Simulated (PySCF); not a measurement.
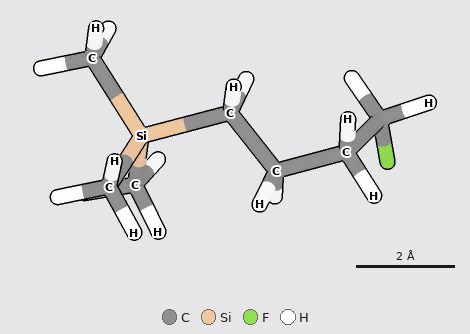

Figure 1. The input geometry (stick view, seen at a tilt). Bond lengths as drawn: C–C 1.52 to 1.53 Å, C–F 1.38 Å, C–H 1.09 to 1.10 Å and C–Si 1.91 to 1.92 Å.

## NMR shielding calculation, with input and output: C7H17FSi

The run: NMR shielding calculation of C7H17FSi, SMILES C[Si](C)(C)CCCCF. Method and program: GIAO PBE0/6-31G* NMR shielding, non-relativistic, gas phase (PySCF 2.14.0).

The geometry comes from this level: GFN2-xTB. Figures and captions count atoms from 1; the log counts them from 0 in places.

### Log
```
coarse grid: 20856 points
cycle   1  E = -665.7049039735  dE =  5.058e-01  |g| = 7.456e-01  |ddm| = 4.148e+00
cycle   2  E = -665.6727722050  dE =  3.213e-02  |g| = 8.660e-01  |ddm| = 1.396e+00
cycle   3  E = -665.8321240496  dE = -1.594e-01  |g| = 8.118e-02  |ddm| = 7.502e-01
cycle   4  E = -665.8332164419  dE = -1.092e-03  |g| = 2.810e-02  |ddm| = 7.431e-02
cycle   5  E = -665.8333800733  dE = -1.636e-04  |g| = 3.201e-03  |ddm| = 2.481e-02
cycle   6  E = -665.8333820576  dE = -1.984e-06  |g| = 1.184e-03  |ddm| = 4.085e-03
final grid: 193312 points
cycle   7  E = -665.7617667486  dE = -4.248e-05  |g| = 1.186e-02  |ddm| = 2.857e-02
cycle   8  E = -665.7617547497  dE =  1.200e-05  |g| = 1.427e-02  |ddm| = 2.311e-02
cycle   9  E = -665.7618022877  dE = -4.754e-05  |g| = 1.208e-03  |ddm| = 1.214e-02
cycle  10  E = -665.7618025488  dE = -2.611e-07  |g| = 1.929e-04  |ddm| = 1.038e-03
cycle  11  E = -665.7618025553  dE = -6.462e-09  |g| = 4.683e-05  |ddm| = 1.777e-04
cycle  12  E = -665.7618025558  dE = -4.695e-10  |g| = 1.785e-05  |ddm| = 6.180e-05
```

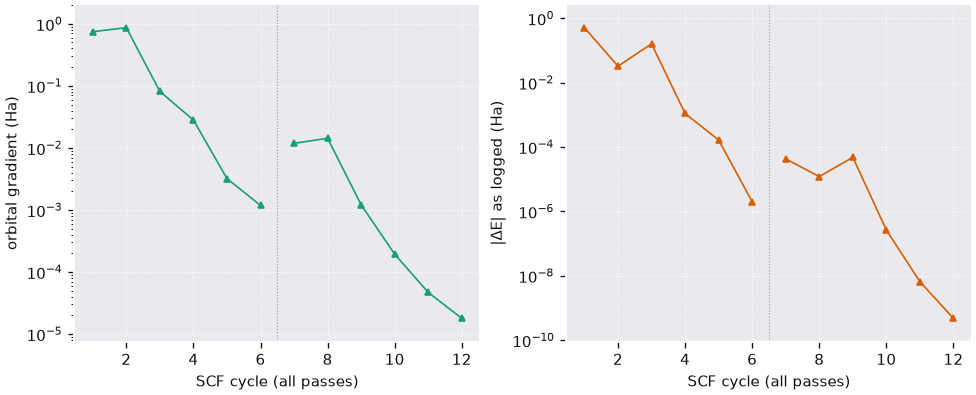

Figure 2. Convergence of the self-consistent field: orbital gradient and size of the energy change against the SCF cycle. The dotted line marks the change from a coarse to the final integration grid. The first 6 cycles use a coarse grid, the final grid takes over at cycle 7, and the field converges after 12 cycles in all.

```
converged SCF energy = -665.7618025558

GIAO shielding tensors (ppm)
atom      isotropic    diamagn.    paramagn.     s11        s22        s33       span
  0 C      198.375     252.132     -53.757    194.946    197.695    202.483      7.537
  1 Si     412.697     881.976    -469.279    405.223    414.564    418.303     13.080
  2 C      198.293     251.710     -53.417    193.970    197.639    203.271      9.301
  3 C      196.515     250.921     -54.406    193.115    194.581    201.848      8.733
  4 C      180.474     250.433     -69.958    165.293    185.753    190.377     25.084
  5 C      176.197     246.712     -70.515    165.959    176.442    186.191     20.232
  6 C      161.282     244.601     -83.319    150.363    163.836    169.646     19.283
  7 C      119.312     240.358    -121.046     84.224    101.171    172.541     88.317
  8 F      431.435     471.791     -40.356    387.992    440.776    465.539     77.547
  9 H       32.439      31.896       0.542     28.216     30.055     39.045     10.830
 10 H       32.441      30.335       2.106     27.950     29.806     39.567     11.616
 11 H       32.252      32.152       0.100     27.812     30.698     38.245     10.433
 12 H       32.239      31.954       0.285     27.547     30.837     38.333     10.786
 13 H       32.425      30.118       2.308     27.957     29.848     39.471     11.515
 14 H       32.510      31.406       1.103     28.309     29.879     39.341     11.031
 15 H       32.449      29.682       2.767     27.926     29.898     39.523     11.597
 16 H       32.462      30.815       1.647     28.099     30.262     39.025     10.926
 17 H       32.441      30.962       1.479     28.006     30.327     38.991     10.985
 18 H       31.380      34.173      -2.793     25.826     32.847     35.467      9.641
 19 H       32.126      33.756      -1.629     27.246     32.057     37.076      9.830
 20 H       30.497      33.497      -3.001     24.483     32.907     34.101      9.618
 21 H       30.826      33.385      -2.559     23.790     32.917     35.770     11.979
 22 H       30.167      29.355       0.812     25.481     28.517     36.503     11.022
 23 H       31.287      30.492       0.795     26.849     30.866     36.147      9.297
 24 H       27.690      26.934       0.756     22.809     27.991     32.270      9.461
 25 H       27.497      29.241      -1.745     23.791     28.706     29.993      6.202
```

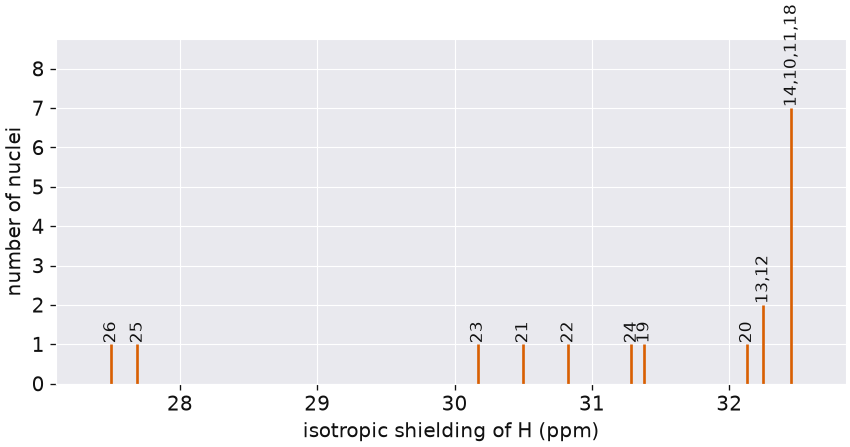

Figure 3. Isotropic shieldings of the hydrogen nuclei in this fixed geometry, labelled by atom number; shielding grows to the right, so chemical shift grows to the left. The least shielded is H26 (27.5 ppm), the most shielded H15 (32.5 ppm).

This output came from the following input.

### Input
```
{"job": {"xc": "PBE0", "basis": "6-31G*", "kind": "nmr", "pop": false}, "charge": 0, "multiplicity": 1}
C     -1.674852    -0.496358    -1.831858
Si    -1.474764     0.274456    -0.098340
C     -2.311134    -0.846881     1.200442
C     -2.283090     2.002936    -0.063507
C      0.384694     0.478545     0.321212
C      1.176432    -0.822779     0.231296
C      2.652168    -0.659533     0.607717
C      3.458004     0.070133    -0.456827
F      3.538263    -0.687576    -1.603006
H     -1.118674     0.058801    -2.581341
H     -2.716351    -0.506691    -2.139084
H     -1.319041    -1.521971    -1.853378
H     -1.913162    -1.856632     1.170599
H     -3.380817    -0.914326     1.027173
H     -2.166988    -0.466516     2.207317
H     -3.348303     1.940439    -0.261977
H     -2.158635     2.481114     0.903189
H     -1.850055     2.659639    -0.811698
H      0.821067     1.216543    -0.352719
H      0.490436     0.883858     1.329634
H      1.117720    -1.221924    -0.782036
H      0.729819    -1.557671     0.903276
H      3.100412    -1.645034     0.752510
H      2.740497    -0.103227     1.542852
H      4.488271     0.243664    -0.128443
H      2.997037     1.019605    -0.743938
```

The first line tells a small driver script what to run in PySCF; the rest is the geometry in Å.

Launch command:
```bash
OMP_NUM_THREADS=1 python <driver script> task.json out
```

### Summary

| quantity | value |
| --- | --- |
| outcome | converged |
| total energy | −665.761803 hartree |
| HOMO | −7.65 eV |
| LUMO | 2.28 eV |
| dipole moment | 1.56 D |
| isotropic shielding, C | 119.3 to 198.4 ppm |
| isotropic shielding, Si | 412.7 ppm |
| isotropic shielding, F | 431.4 ppm |
| isotropic shielding, H | 27.5 to 32.5 ppm |
| hardware | 1 CPU thread, shared host |
| wall time | 28 s |
| peak memory | 0.81 GiB |

Hardware used: one thread of Arm Neoverse V1. The machine was shared with other jobs.
